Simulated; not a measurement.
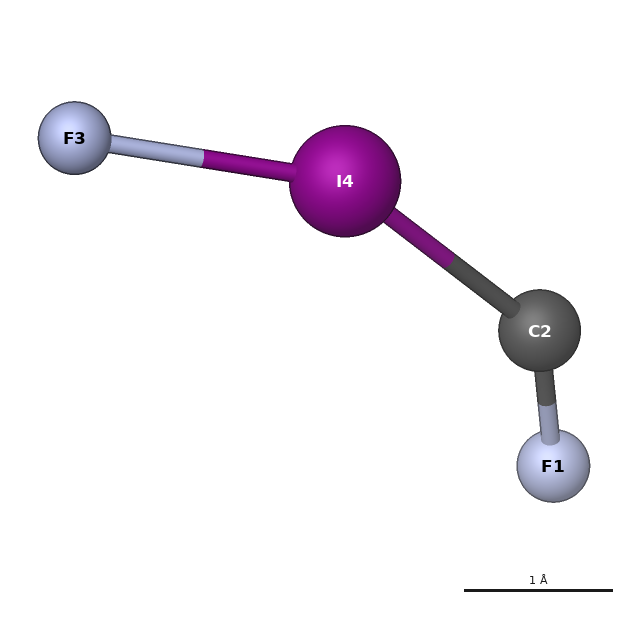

Atoms carry their numbers in the input. State: charge +1, singlet. The geometry was computed by an optimisation with PBE-D4/def2-SVP. No frequency run is at hand to confirm it as a minimum.

Estimate the angles F1–C2–I4, C2–I4–F3.

```tsv
angle	degrees
F1–C2–I4	143.0
C2–I4–F3	150.1
```

Time and hardware: the calculation behind this (4 atoms in its input) took 5.5 s on 2 threads of Intel Xeon Platinum 8259CL. The host was shared with other jobs. The program was a development build.
